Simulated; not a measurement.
# How the atoms sit in CsH

CsH (space group F4̄3m, No. 216); a = 7.000 Å. Cell and atoms were relaxed with PBE.

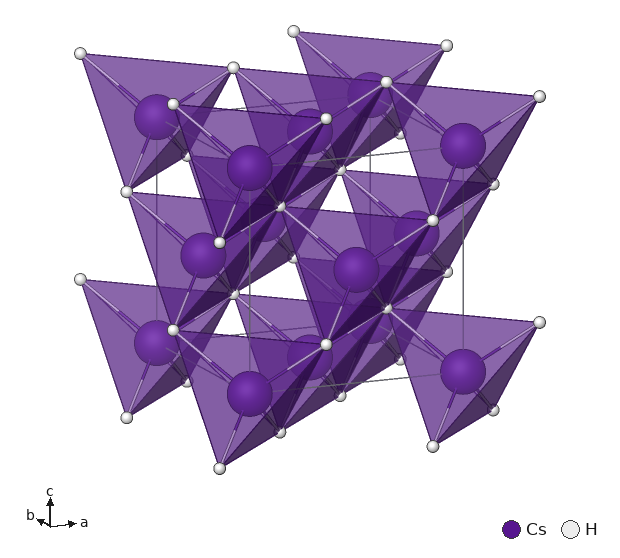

The Cs atoms sit inside the shaded polyhedra. The frame is the conventional cell. Atoms beyond the cell are drawn where they complete the neighbours of those inside.

Around each Cs lie four H, at the corners of a regular tetrahedron, 3.03 Å away. The CsH₄ tetrahedra share corners with one another. Each H is bound to four Cs. The bonds link all atoms into one three-dimensional net.

The conventional cell holds 4 formula units in 343.0 Å³, which makes a density of 2.59 g/cm³. This arrangement was built for the calculation; it isn't taken from a measured crystal.

Measured cost: 16 s on 4 threads of Arm Neoverse N1, overloaded host (cell relaxation, PBE, CsH, 2 atoms, k-mesh 8×8×8, cutoff 420 eV).
